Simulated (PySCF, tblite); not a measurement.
# CH₃Cl: fragmentation of the cation, part 2 of 4

tblite 0.8.0 and PySCF 2.14.0. Atoms count from 0. The steps go on from the part before.

## (11) Harmonic vibrations (CH3Cl+ (doublet), C[Cl+]): PBE0-D3(BJ)/def2-SVP

What the job is given:

```
{"job": {"xc": "PBE0", "basis": "def2-SVP", "d3": "d3bj", "grid": 2, "kind": "hessian"}, "charge": 1, "multiplicity": 2}
C     -0.123347    -0.050332    -0.024170
Cl     1.498801     0.407677    -0.379170
H     -0.414879    -0.915517    -0.647816
H     -0.056462    -0.451875     1.031355
H     -0.785644     0.828899    -0.019992
```

Standard output:

```text
coarse grid: 4576 points
cycle   1  E = -499.2521265409  dE =  4.177e-01  |g| = 1.683e-01  |ddm| = 1.474e+00
cycle   2  E = -499.2626615949  dE = -1.054e-02  |g| = 1.250e-01  |ddm| = 3.345e-01
cycle   3  E = -499.2701582087  dE = -7.497e-03  |g| = 3.233e-02  |ddm| = 1.254e-01
cycle   4  E = -499.2706608856  dE = -5.027e-04  |g| = 1.863e-02  |ddm| = 4.569e-02
cycle   5  E = -499.2708591777  dE = -1.983e-04  |g| = 1.942e-03  |ddm| = 2.051e-02
cycle   6  E = -499.2708689240  dE = -9.746e-06  |g| = 1.447e-03  |ddm| = 6.061e-03
final grid: 39072 points
cycle   7  E = -499.3216754101  dE = -3.726e-06  |g| = 3.550e-03  |ddm| = 7.245e-03
cycle   8  E = -499.3216681564  dE =  7.254e-06  |g| = 5.110e-03  |ddm| = 7.138e-03
cycle   9  E = -499.3216823954  dE = -1.424e-05  |g| = 2.819e-04  |ddm| = 4.518e-03
cycle  10  E = -499.3216824464  dE = -5.101e-08  |g| = 6.880e-05  |ddm| = 4.400e-04
cycle  11  E = -499.3216824515  dE = -5.086e-09  |g| = 2.654e-05  |ddm| = 1.289e-04
cycle  12  E = -499.3216824541  dE = -2.677e-09  |g| = 1.373e-05  |ddm| = 1.244e-04
cycle  13  E = -499.3216824561  dE = -1.952e-09  |g| = 1.115e-05  |ddm| = 1.205e-04
cycle  14  E = -499.3216824584  dE = -2.292e-09  |g| = 9.540e-06  |ddm| = 1.644e-04
cycle  15  E = -499.3216824633  dE = -4.883e-09  |g| = 4.543e-06  |ddm| = 5.446e-04
cycle  16  E = -499.3216824642  dE = -8.944e-10  |g| = 1.381e-06  |ddm| = 2.889e-04
cycle  17  E = -499.3216824642  dE = -4.025e-11  |g| = 3.982e-07  |ddm| = 6.956e-05
converged SCF energy = -499.3216824642

mode    cm-1
  1    -158.9
  2     712.1
  3     819.0
  4    1129.4
  5    1179.8
  6    1391.2
  7    2793.5
  8    3035.2
  9    3132.6
ZPE 85.842  H(298)-E 98.008  G(298)-E 20.528 kJ/mol  S 259.87 J/(mol K)
```

Wall time 13 s (1 thread of Arm Neoverse V2, shared host); peak memory 0.65 GiB.

Zero-point energy 85.84 kJ/mol (xTB gave 83.95). The log holds an imaginary mode, so this geometry is no minimum and the value is not that of one.

## (12) Single point (CH₃Cl): wB97X-D3(BJ)/def2-TZVP

Geometry: PBE0-D3(BJ)/def2-SVP.

What the job is given:

```
{"job": {"kind": "sp", "xc": "wB97X", "basis": "def2-TZVP", "d3": "d3bj", "grid": 2}, "charge": 0, "multiplicity": 1}
C     -0.135067    -0.007836    -0.010637
Cl     1.635993     0.107458     0.036092
H     -0.431346    -0.657895    -0.843278
H     -0.492714    -0.430156     0.936672
H     -0.556491     0.995002    -0.153420
```

Standard output:

```text
coarse grid: 4576 points
cycle   1  E = -500.1536358899  dE = -5.283e-03  |g| = 2.604e-01  |ddm| = 1.388e+00
cycle   2  E = -500.1640396738  dE = -1.040e-02  |g| = 2.223e-01  |ddm| = 3.571e-01
cycle   3  E = -500.1749283852  dE = -1.089e-02  |g| = 1.755e-02  |ddm| = 1.310e-01
cycle   4  E = -500.1750468001  dE = -1.184e-04  |g| = 5.930e-03  |ddm| = 2.076e-02
cycle   5  E = -500.1750621296  dE = -1.533e-05  |g| = 2.092e-03  |ddm| = 7.917e-03
cycle   6  E = -500.1750638612  dE = -1.732e-06  |g| = 4.722e-04  |ddm| = 2.819e-03
final grid: 39072 points
cycle   7  E = -500.1683784254  dE = -1.866e-05  |g| = 4.691e-03  |ddm| = 1.476e-02
cycle   8  E = -500.1683797981  dE = -1.373e-06  |g| = 2.184e-03  |ddm| = 3.454e-03
cycle   9  E = -500.1683802850  dE = -4.869e-07  |g| = 1.551e-04  |ddm| = 1.322e-03
cycle  10  E = -500.1683802915  dE = -6.518e-09  |g| = 7.061e-05  |ddm| = 1.603e-04
converged SCF energy = -500.1683802915
```

Wall time 0.78 s (1 thread of Arm Neoverse V2, shared host).

## (13) Single point (CH₃Cl+ (doublet)): wB97X-D3(BJ)/def2-TZVP

Geometry: PBE0-D3(BJ)/def2-SVP, that of another charge or spin state.

What the job is given:

```
{"job": {"kind": "sp", "xc": "wB97X", "basis": "def2-TZVP", "d3": "d3bj", "grid": 2}, "charge": 1, "multiplicity": 2}
C     -0.135067    -0.007836    -0.010637
Cl     1.635993     0.107458     0.036092
H     -0.431346    -0.657895    -0.843278
H     -0.492714    -0.430156     0.936672
H     -0.556491     0.995002    -0.153420
```

Standard output:

```text
final grid: 39072 points
cycle   1  E = -499.7382950930  dE = -3.696e-02  |g| = 1.761e-01  |ddm| = 4.333e-01
cycle   2  E = -499.7453292650  dE = -7.034e-03  |g| = 1.150e-01  |ddm| = 2.238e-01
cycle   3  E = -499.7494608561  dE = -4.132e-03  |g| = 1.242e-02  |ddm| = 7.729e-02
cycle   4  E = -499.7495766565  dE = -1.158e-04  |g| = 5.578e-03  |ddm| = 1.005e-02
cycle   5  E = -499.7496276538  dE = -5.100e-05  |g| = 2.030e-03  |ddm| = 7.822e-03
cycle   6  E = -499.7496458438  dE = -1.819e-05  |g| = 8.806e-04  |ddm| = 5.404e-03
cycle   7  E = -499.7496487591  dE = -2.915e-06  |g| = 2.100e-04  |ddm| = 2.606e-03
cycle   8  E = -499.7496488540  dE = -9.485e-08  |g| = 5.466e-05  |ddm| = 5.065e-04
cycle   9  E = -499.7496488581  dE = -4.122e-09  |g| = 1.657e-05  |ddm| = 9.285e-05
converged SCF energy = -499.7496488581
```

Wall time 1.6 s (1 thread of Arm Neoverse V2, shared host).

## (14) Single point (CH3Cl): wB97X-D3(BJ)/def2-TZVP

Geometry: PBE0-D3(BJ)/def2-SVP, that of another charge or spin state.

What the job is given:

```
{"job": {"kind": "sp", "xc": "wB97X", "basis": "def2-TZVP", "d3": "d3bj", "grid": 2}, "charge": 0, "multiplicity": 1}
C     -0.123347    -0.050332    -0.024170
Cl     1.498801     0.407677    -0.379170
H     -0.414879    -0.915517    -0.647816
H     -0.056462    -0.451875     1.031355
H     -0.785644     0.828899    -0.019992
```

Standard output:

```text
coarse grid: 4576 points
cycle   1  E = -500.1490618353  dE =  4.442e-02  |g| = 2.570e-01  |ddm| = 1.409e+00
cycle   2  E = -500.1595893954  dE = -1.053e-02  |g| = 2.143e-01  |ddm| = 3.482e-01
cycle   3  E = -500.1695652112  dE = -9.976e-03  |g| = 1.798e-02  |ddm| = 1.241e-01
cycle   4  E = -500.1696867022  dE = -1.215e-04  |g| = 6.214e-03  |ddm| = 2.093e-02
cycle   5  E = -500.1697023214  dE = -1.562e-05  |g| = 2.131e-03  |ddm| = 8.059e-03
cycle   6  E = -500.1697040650  dE = -1.744e-06  |g| = 4.508e-04  |ddm| = 2.831e-03
final grid: 39072 points
cycle   7  E = -500.1631167877  dE = -1.762e-05  |g| = 4.496e-03  |ddm| = 1.507e-02
cycle   8  E = -500.1631179603  dE = -1.173e-06  |g| = 2.047e-03  |ddm| = 3.177e-03
cycle   9  E = -500.1631183677  dE = -4.074e-07  |g| = 1.514e-04  |ddm| = 1.225e-03
cycle  10  E = -500.1631183740  dE = -6.269e-09  |g| = 6.634e-05  |ddm| = 1.609e-04
converged SCF energy = -500.1631183740
```

It took 0.75 s on 1 thread of Arm Neoverse V2, shared host.

## (15) Single point (CH₃Cl+ (doublet), C[Cl+]): wB97X-D3(BJ)/def2-TZVP

Geometry: PBE0-D3(BJ)/def2-SVP.

What the job is given:

```
{"job": {"kind": "sp", "xc": "wB97X", "basis": "def2-TZVP", "d3": "d3bj", "grid": 2}, "charge": 1, "multiplicity": 2}
C     -0.123347    -0.050332    -0.024170
Cl     1.498801     0.407677    -0.379170
H     -0.414879    -0.915517    -0.647816
H     -0.056462    -0.451875     1.031355
H     -0.785644     0.828899    -0.019992
```

Standard output:

```text
final grid: 39072 points
cycle   1  E = -499.7425397052  dE = -3.418e-02  |g| = 1.644e-01  |ddm| = 4.133e-01
cycle   2  E = -499.7487678997  dE = -6.228e-03  |g| = 1.046e-01  |ddm| = 2.067e-01
cycle   3  E = -499.7520723577  dE = -3.304e-03  |g| = 1.099e-02  |ddm| = 7.066e-02
cycle   4  E = -499.7521575255  dE = -8.517e-05  |g| = 5.202e-03  |ddm| = 9.170e-03
cycle   5  E = -499.7521925716  dE = -3.505e-05  |g| = 1.755e-03  |ddm| = 6.658e-03
cycle   6  E = -499.7522048835  dE = -1.231e-05  |g| = 8.615e-04  |ddm| = 4.379e-03
cycle   7  E = -499.7522074969  dE = -2.613e-06  |g| = 2.498e-04  |ddm| = 2.409e-03
cycle   8  E = -499.7522076528  dE = -1.559e-07  |g| = 6.336e-05  |ddm| = 6.534e-04
cycle   9  E = -499.7522076600  dE = -7.252e-09  |g| = 2.308e-05  |ddm| = 1.193e-04
converged SCF energy = -499.7522076600
```

Wall time 1.6 s (1 thread of Arm Neoverse V2, shared host).

## (16) Relaxing the molecule with GFN2-xTB

This step treats CH₂Cl+, `C=[Cl+]`.

What the job is given:

```
{"job": {"kind": "relax", "xc": "GFN2-xTB", "basis": "xTB"}, "charge": 1, "multiplicity": 1}
C     -0.118800    -0.014000    -0.015900
Cl     1.625300     0.116100     0.013100
H     -0.475300    -0.437800     0.939900
H     -0.559000     1.009600    -0.174000
```

Standard output:

```text
step      E/eV     max force
  0    -193.07715    5.449
  1    -193.62791    3.829
  2    -193.94293    4.978
  3    -194.16713    0.951
  4    -194.22614    0.382
  5    -194.23638    0.080
  6    -194.23656    0.030
  7    -194.23659    0.010
  8    -194.23660    0.005
```

The steps of the relaxation:

```csv
step,energy from step 0 (eV),largest force (eV/Å)
0,0.0000,5.4486
1,-0.5508,3.8294
2,-0.8658,4.9775
3,-1.0900,0.9512
4,-1.1490,0.3821
5,-1.1592,0.0803
6,-1.1594,0.0303
7,-1.1594,0.0097
8,-1.1595,0.0054
```

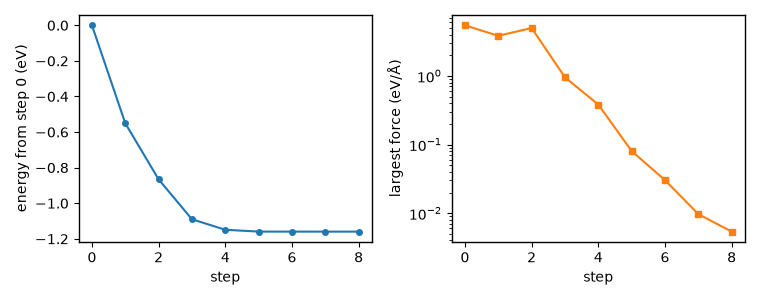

Energy and largest force along the relaxation.

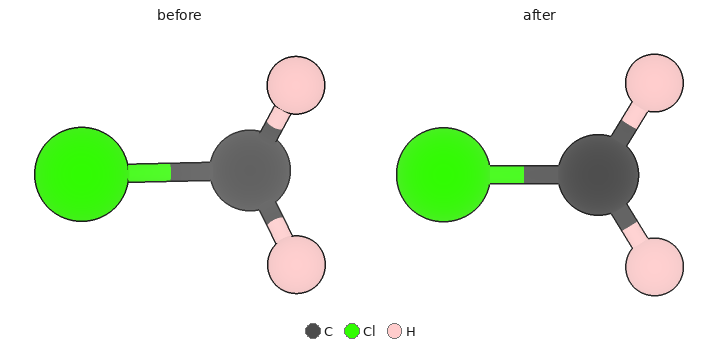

The geometry before (left) and after (right).

Distances of close pairs at the start and the end, largest changes first:

```
  bond  before (Å)  after (Å)  change (Å)
C0–Cl1       1.749      1.572      -0.177
 C0–H3       1.125      1.098      -0.028
 C0–H2       1.105      1.098      -0.007
```

The final coordinates are the input of the step that follows.

## (17) Infrared spectrum with GFN2-xTB

What the job is given:

```
{"job": {"kind": "ir", "xc": "GFN2-xTB", "basis": "xTB"}, "charge": 1, "multiplicity": 1}
C      0.012760     0.176416     0.208461
Cl     1.558814     0.060832    -0.052751
H     -0.507926    -0.521876     0.876492
H     -0.591458     0.958641    -0.269204
```

Standard output:

```text
mode    cm-1     km/mol
  1     965.0      3.94
  2     981.9     85.18
  3    1022.7      2.57
  4    1322.5     17.66
  5    2887.0     59.32
  6    2917.6     96.41
ZPE 60.392  H(298)-E 70.638  G(298)-E 1.526 kJ/mol  S 231.80 J/(mol K)
```

The strongest bands and the atoms that carry them (share of the mass-weighted mode):

| cm⁻¹ | km/mol | atoms |
| --- | --- | --- |
| 965 | 3.9 | H3 41 %, H2 41 %, C0 16 % |
| 982 | 85.2 | H3 38 %, H2 38 %, C0 24 % |
| 1023 | 2.6 | C0 57 %, Cl1 28 % |
| 1322 | 17.7 | H2 43 %, H3 43 %, C0 15 % |
| 2887 | 59.3 | H3 49 %, H2 47 % |
| 2918 | 96.4 | H2 46 %, H3 44 %, C0 11 % |

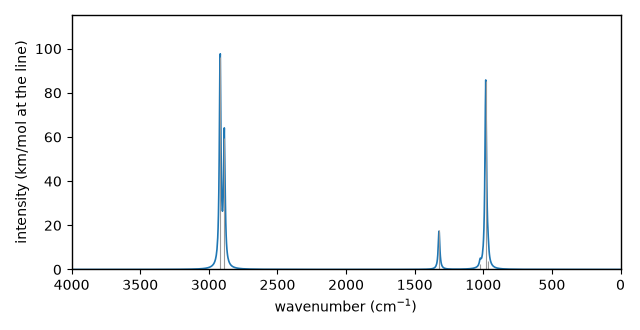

The infrared spectrum from these modes, unscaled. Lines are broadened to a width of 14 cm⁻¹ (Lorentzian).

## (18) Relaxing the molecule at PBE0-D3(BJ)/def2-SVP

This step treats CH2Cl+, `C=[Cl+]`.

What the job is given:

```
{"job": {"xc": "PBE0", "basis": "def2-SVP", "d3": "d3bj", "grid": 1, "kind": "geom"}, "charge": 1, "multiplicity": 1}
C      0.012760     0.176416     0.208461
Cl     1.558814     0.060832    -0.052751
H     -0.507926    -0.521876     0.876492
H     -0.591458     0.958641    -0.269204
```

Standard output:

```text
step   0  E = -498.74192113  max force = 0.018330
step   1  E = -498.74257416  max force = 0.004395
step   2  E = -498.74260112  max force = 0.000149
step   3  E = -498.74260113  max force = 0.000033
optimisation converged
```

Wall time 1.2 s (1 thread of Arm Neoverse V2, shared host).

Step by step:

```csv
step,energy from step 0 (eV),largest force component (eV/Å)
0,0.0000,0.9426
1,-0.0178,0.2260
2,-0.0185,0.0077
3,-0.0185,0.0017
```

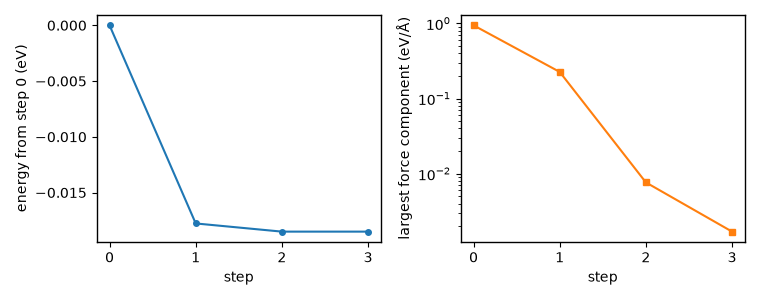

Energy and largest force along the relaxation.

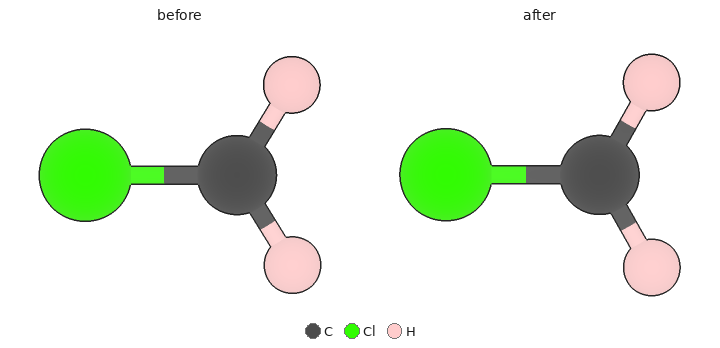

The geometry before (left) and after (right).

Distances of close pairs at the start and the end, largest changes first:

| bond | before (Å) | after (Å) | change (Å) |
| --- | --- | --- | --- |
| C0–Cl1 | 1.572 | 1.592 | +0.020 |
| C0–H2 | 1.098 | 1.103 | +0.005 |
| C0–H3 | 1.098 | 1.103 | +0.005 |

The next job starts from the end point, and lists it.

```
                         at the end point                  value
  point group (found at 0.08 Å tolerance)                    C2v
rotational constants (GHz, main isotopes)  271.1, 17.795, 16.699
```

## (19) Harmonic vibrations (CH₂Cl+): PBE0-D3(BJ)/def2-SVP

What the job is given:

```
{"job": {"xc": "PBE0", "basis": "def2-SVP", "d3": "d3bj", "grid": 2, "kind": "hessian"}, "charge": 1, "multiplicity": 1}
C     -0.005994     0.178539     0.209709
Cl     1.560643     0.060955    -0.047804
H     -0.497949    -0.541113     0.885769
H     -0.577804     0.977757    -0.291544
```

Standard output:

```text
coarse grid: 3952 points
cycle   1  E = -498.6527047188  dE =  5.125e-01  |g| = 3.518e-01  |ddm| = 1.910e+00
cycle   2  E = -498.5892971269  dE =  6.341e-02  |g| = 6.170e-01  |ddm| = 8.026e-01
cycle   3  E = -498.6898642448  dE = -1.006e-01  |g| = 8.002e-02  |ddm| = 5.522e-01
cycle   4  E = -498.6915163978  dE = -1.652e-03  |g| = 1.344e-02  |ddm| = 1.080e-01
cycle   5  E = -498.6915686804  dE = -5.228e-05  |g| = 6.475e-04  |ddm| = 1.614e-02
cycle   6  E = -498.6915688031  dE = -1.227e-07  |g| = 1.550e-04  |ddm| = 9.100e-04
final grid: 33704 points
cycle   7  E = -498.7425938577  dE = -5.036e-06  |g| = 3.017e-03  |ddm| = 8.105e-03
cycle   8  E = -498.7425909569  dE =  2.901e-06  |g| = 4.417e-03  |ddm| = 6.120e-03
cycle   9  E = -498.7425962068  dE = -5.250e-06  |g| = 7.060e-04  |ddm| = 4.228e-03
cycle  10  E = -498.7425963520  dE = -1.452e-07  |g| = 3.564e-05  |ddm| = 8.744e-04
cycle  11  E = -498.7425963523  dE = -2.900e-10  |g| = 8.019e-06  |ddm| = 3.429e-05
cycle  12  E = -498.7425963523  dE = -1.739e-11  |g| = 7.349e-07  |ddm| = 7.359e-06
converged SCF energy = -498.7425963523

mode    cm-1
  1    1037.8
  2    1083.7
  3    1135.8
  4    1454.2
  5    3103.1
  6    3252.8
ZPE 66.198  H(298)-E 76.339  G(298)-E 7.250 kJ/mol  S 231.73 J/(mol K)
```

Run time: 4.3 s. Hardware: 1 thread of Arm Neoverse V2, shared host; peak memory 0.56 GiB.

Zero-point energy 66.20 kJ/mol (xTB gave 60.39).

## (20) Single point (CH₂Cl+): wB97X-D3(BJ)/def2-TZVP

Geometry: PBE0-D3(BJ)/def2-SVP.

What the job is given:

```
{"job": {"kind": "sp", "xc": "wB97X", "basis": "def2-TZVP", "d3": "d3bj", "grid": 2}, "charge": 1, "multiplicity": 1}
C     -0.005994     0.178539     0.209709
Cl     1.560643     0.060955    -0.047804
H     -0.497949    -0.541113     0.885769
H     -0.577804     0.977757    -0.291544
```

Standard output:

```text
coarse grid: 3952 points
cycle   1  E = -499.0870040514  dE =  5.911e-01  |g| = 5.338e-01  |ddm| = 1.396e+00
cycle   2  E = -499.1034126423  dE = -1.641e-02  |g| = 5.787e-01  |ddm| = 6.734e-01
cycle   3  E = -499.1789320494  dE = -7.552e-02  |g| = 6.544e-02  |ddm| = 3.213e-01
cycle   4  E = -499.1795862067  dE = -6.542e-04  |g| = 2.076e-02  |ddm| = 6.616e-02
cycle   5  E = -499.1796724904  dE = -8.628e-05  |g| = 2.383e-03  |ddm| = 2.104e-02
cycle   6  E = -499.1796762483  dE = -3.758e-06  |g| = 6.097e-04  |ddm| = 6.142e-03
final grid: 33704 points
cycle   7  E = -499.1732203464  dE = -1.536e-05  |g| = 4.096e-03  |ddm| = 1.151e-02
cycle   8  E = -499.1732212367  dE = -8.903e-07  |g| = 1.772e-03  |ddm| = 2.660e-03
cycle   9  E = -499.1732214954  dE = -2.587e-07  |g| = 3.149e-04  |ddm| = 1.022e-03
cycle  10  E = -499.1732215171  dE = -2.172e-08  |g| = 6.558e-05  |ddm| = 2.325e-04
cycle  11  E = -499.1732215200  dE = -2.878e-09  |g| = 2.747e-05  |ddm| = 9.862e-05
converged SCF energy = -499.1732215200
```

Wall time 0.64 s (1 thread of Arm Neoverse V2, shared host).

## (21) Harmonic vibrations (CH₃+): PBE0-D3(BJ)/def2-SVP

What the job is given:

```
{"job": {"xc": "PBE0", "basis": "def2-SVP", "d3": "d3bj", "grid": 2, "kind": "hessian"}, "charge": 1, "multiplicity": 1}
C     -0.399229    -0.022787    -0.029115
H     -0.348724    -0.688008    -0.909081
H     -0.382231    -0.451286     0.988466
H     -0.465211     1.070859    -0.166651
```

Standard output:

```text
coarse grid: 2952 points
cycle   1  E = -39.3544422872  dE =  1.721e-01  |g| = 2.833e-01  |ddm| = 1.581e+00
cycle   2  E = -39.3699622773  dE = -1.552e-02  |g| = 2.155e-01  |ddm| = 4.838e-01
cycle   3  E = -39.3826577658  dE = -1.270e-02  |g| = 4.594e-03  |ddm| = 2.048e-01
cycle   4  E = -39.3826640946  dE = -6.329e-06  |g| = 2.560e-04  |ddm| = 9.283e-03
final grid: 27328 points
cycle   5  E = -39.3888801196  dE = -5.339e-06  |g| = 2.170e-03  |ddm| = 6.365e-03
cycle   6  E = -39.3888807803  dE = -6.607e-07  |g| = 1.594e-03  |ddm| = 3.541e-03
cycle   7  E = -39.3888814823  dE = -7.020e-07  |g| = 1.495e-05  |ddm| = 1.483e-03
cycle   8  E = -39.3888814824  dE = -5.132e-11  |g| = 7.505e-07  |ddm| = 1.322e-05
converged SCF energy = -39.3888814824

mode    cm-1
  1    1377.4
  2    1377.6
  3    1392.2
  4    3038.0
  5    3260.3
  6    3260.5
ZPE 81.980  H(298)-E 91.959  G(298)-E 36.198 kJ/mol  S 187.03 J/(mol K)
```

It took 1.8 s on 1 thread of Arm Neoverse V2, shared host.

Zero-point energy 81.98 kJ/mol (xTB gave 71.20).

## (22) Single point (CH₃+): wB97X-D3(BJ)/def2-TZVP

Geometry: PBE0-D3(BJ)/def2-SVP.

What the job is given:

```
{"job": {"kind": "sp", "xc": "wB97X", "basis": "def2-TZVP", "d3": "d3bj", "grid": 2}, "charge": 1, "multiplicity": 1}
C     -0.399229    -0.022787    -0.029115
H     -0.348724    -0.688008    -0.909081
H     -0.382231    -0.451286     0.988466
H     -0.465211     1.070859    -0.166651
```

Standard output:

```text
coarse grid: 2952 points
cycle   1  E = -39.4660358987  dE =  1.571e-01  |g| = 3.862e-01  |ddm| = 1.080e+00
cycle   2  E = -39.5098614129  dE = -4.383e-02  |g| = 2.017e-01  |ddm| = 3.677e-01
cycle   3  E = -39.5184486616  dE = -8.587e-03  |g| = 1.383e-02  |ddm| = 1.209e-01
cycle   4  E = -39.5185208296  dE = -7.217e-05  |g| = 1.488e-03  |ddm| = 2.584e-02
cycle   5  E = -39.5185220037  dE = -1.174e-06  |g| = 1.751e-04  |ddm| = 3.948e-03
final grid: 27328 points
cycle   6  E = -39.5150109248  dE = -8.388e-06  |g| = 1.067e-03  |ddm| = 7.129e-03
cycle   7  E = -39.5150111805  dE = -2.557e-07  |g| = 4.248e-04  |ddm| = 8.060e-04
cycle   8  E = -39.5150112185  dE = -3.802e-08  |g| = 5.652e-05  |ddm| = 2.870e-04
cycle   9  E = -39.5150112199  dE = -1.381e-09  |g| = 7.007e-06  |ddm| = 5.982e-05
converged SCF energy = -39.5150112199
```

Run time: 0.26 s. Hardware: 1 thread of Arm Neoverse V2, shared host.

## (23) Single point (Cl radical): wB97X-D3(BJ)/def2-TZVP

Geometry: atom.

What the job is given:

```
{"job": {"kind": "sp", "xc": "wB97X", "basis": "def2-TZVP", "d3": "d3bj", "grid": 2}, "charge": 0, "multiplicity": 2}
Cl     0.000000     0.000000     0.000000
```

Standard output:

```text
coarse grid: 1624 points
cycle   1  E = -460.1521449433  dE = -1.529e-01  |g| = 8.528e-02  |ddm| = 5.204e-01
cycle   2  E = -460.1554138912  dE = -3.269e-03  |g| = 2.008e-02  |ddm| = 5.942e-02
cycle   3  E = -460.1556072725  dE = -1.934e-04  |g| = 6.711e-03  |ddm| = 1.903e-02
cycle   4  E = -460.1556294421  dE = -2.217e-05  |g| = 1.309e-03  |ddm| = 6.105e-03
cycle   5  E = -460.1556306613  dE = -1.219e-06  |g| = 1.122e-04  |ddm| = 2.009e-03
final grid: 11752 points
cycle   6  E = -460.1522896204  dE = -7.533e-06  |g| = 2.808e-03  |ddm| = 4.334e-03
cycle   7  E = -460.1522903431  dE = -7.227e-07  |g| = 1.132e-03  |ddm| = 1.684e-03
cycle   8  E = -460.1522904932  dE = -1.500e-07  |g| = 1.966e-05  |ddm| = 5.321e-04
cycle   9  E = -460.1522904934  dE = -2.582e-10  |g| = 4.690e-06  |ddm| = 3.326e-05
converged SCF energy = -460.1522904934
```

Run time: 0.2 s. Hardware: 1 thread of Arm Neoverse V2, shared host.

[end of part 2 of 4]
